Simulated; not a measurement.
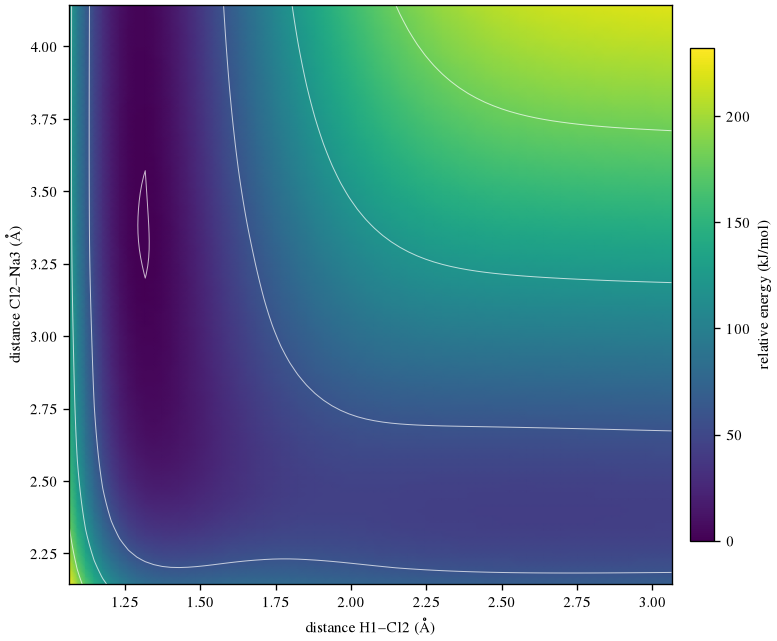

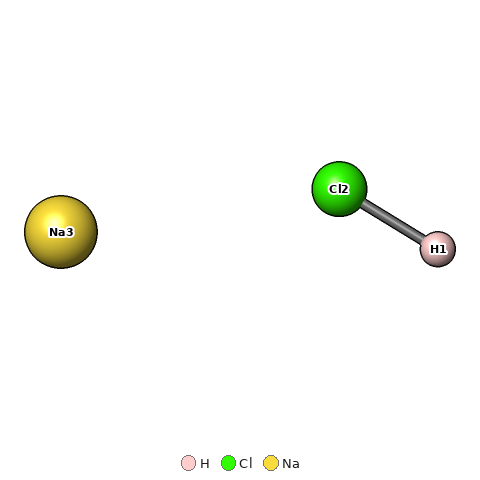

Energy landscape of the system H + ClNa, spin multiplicity 2. First axis: distance H1–Cl2. Second axis: distance Cl2–Na3. Nothing is relaxed (the angle H1–Cl2–Na3 is fixed at 140 degrees). Grid: 15 × 15 points. Energies: kJ/mol, counted from the lowest grid point. Method: UKS PBE-D4/def2-SVPD.

The picture shows a smooth colour map with a few white contour lines. Between grid points the surface is interpolated. The second picture is the structure at the lowest point.

Question: Summarise what can be read from the map.

Answer: The lowest grid point is at distance H1–Cl2 = 1.334 Å, distance Cl2–Na3 = 3.270 Å. Some other grid points that lie below all their computed neighbours, which need not make them true minima: distance H1–Cl2 = 2.701 Å, distance Cl2–Na3 = 2.414 Å (42 kJ/mol higher). The highest grid point, distance H1–Cl2 = 1.064 Å, distance Cl2–Na3 = 2.144 Å, lies 232 kJ/mol above the lowest. On the interpolated surface the lowest path from the side where the first distance is long, distance H1–Cl2 = 2.880 Å, distance Cl2–Na3 = 2.414 Å, to the well on the other side, about distance H1–Cl2 = 1.31 Å, distance Cl2–Na3 = 3.32 Å, has its top at distance H1–Cl2 = 2.030 Å, distance Cl2–Na3 = 2.414 Å, about 2.3 kJ/mol above the start and 45 kJ/mol above the end.

The whole map (225 points run) took 10 min on 1 thread of Intel(R) Xeon(R) Platinum 8488C (Sapphire Rapids), with other jobs on the host.
